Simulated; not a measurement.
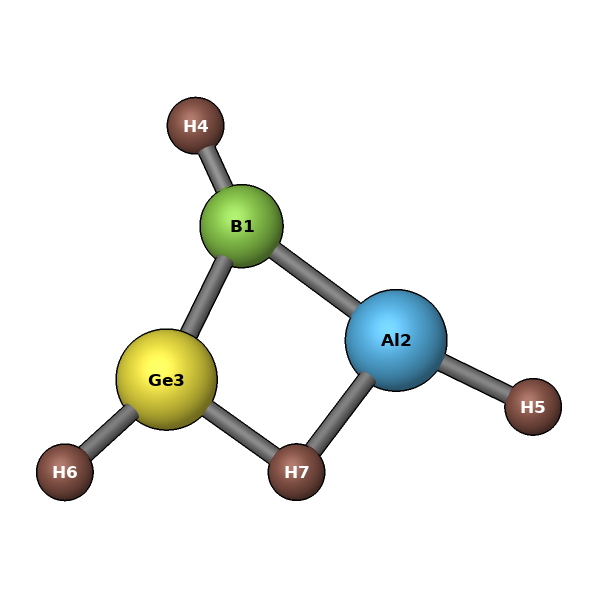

The questions are on Mulliken charges. The geometry was computed by an optimisation with PBE0-D4/def2-TZVP. No frequency run is at hand to confirm it as a minimum. Method: RKS PBE0-D4/def2-TZVP.

Which atom carries the highest charge (most positive or least negative)?

Answer. Al2 (0.13 e).

And the lowest?

Answer. B1 (−0.13 e).

Give the Mulliken charges atom by atom.

| atom | value (e) |
| --- | --- |
| B1 | −0.13 |
| Al2 | 0.13 |
| Ge3 | −0.10 |
| H4 | 0.05 |
| H5 | −0.07 |
| H6 | 0.08 |
| H7 | 0.04 |

Mulliken values depend strongly on the basis set and can even reverse the polarity of a bond.

Run time: the PBE0-D4/def2-TZVP relaxation behind this (7 atoms in its input) needed 42 s of wall time on 2 threads of Arm Neoverse V1. The host was shared, so the time is rough. The program was a development build.
